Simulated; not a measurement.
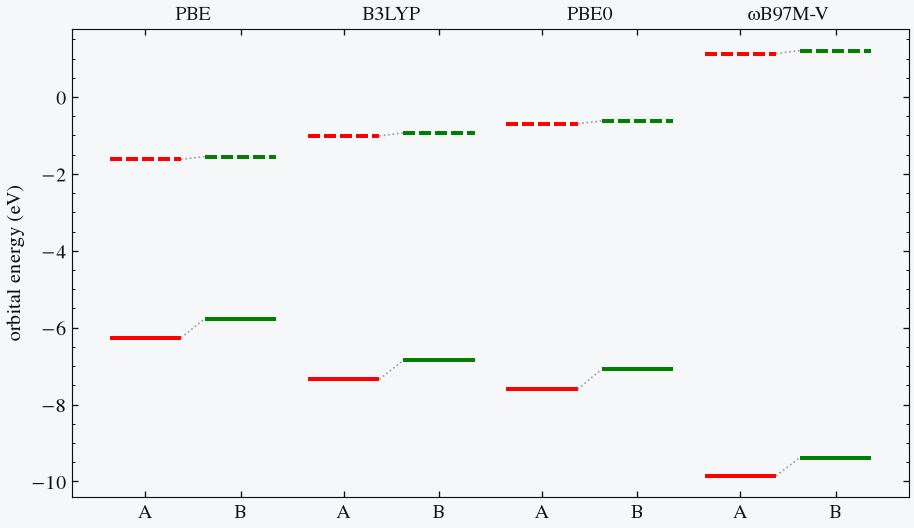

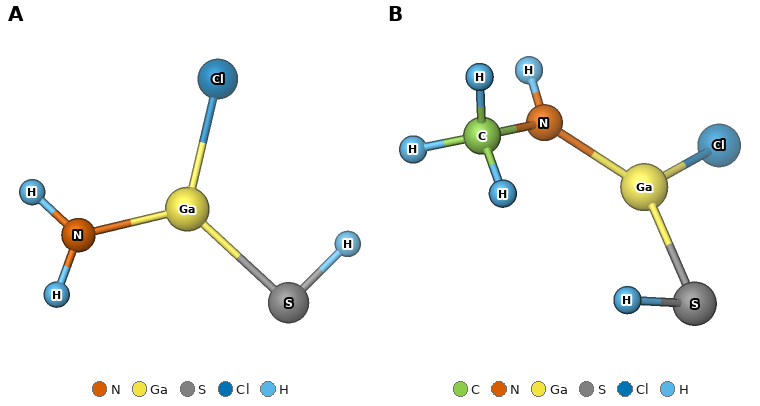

One change: A, GaNH₃SCl (SMILES [NH2][Ga]([SH])[Cl]), becomes B, CH₅ClGaNS (SMILES C[NH][Ga]([SH])[Cl]). H on N is replaced by CH₃. HOMO (solid) and LUMO (dashed) computed in def2-TZVPP at PBE0-D4/def2-TZVP geometries, both minima by their frequencies, gas phase. Empty levels above zero depend strongly on the basis.

Question: What does the change do to HOMO and LUMO?

Answer: PBE: the HOMO rises by 0.50 eV, the LUMO rises by 0.07 eV, and the separation goes from 4.65 to 4.21 eV. B3LYP: the HOMO rises by 0.49 eV, the LUMO rises by 0.08 eV, and the separation goes from 6.33 to 5.92 eV. PBE0: the HOMO rises by 0.52 eV, the LUMO rises by 0.07 eV, and the separation goes from 6.91 to 6.46 eV. ωB97M-V: the HOMO rises by 0.48 eV, the LUMO rises by 0.08 eV, and the separation goes from 10.98 to 10.58 eV.

Question: Do the functionals agree on the effect?

Answer: They agree on the direction for both levels; the HOMO shift lies between 0.48 and 0.52 eV and the LUMO shift between 0.07 and 0.08 eV, while the separations themselves differ by up to 6.4 eV between functionals.

Known limits of this run: one conformer of each flexible molecule.
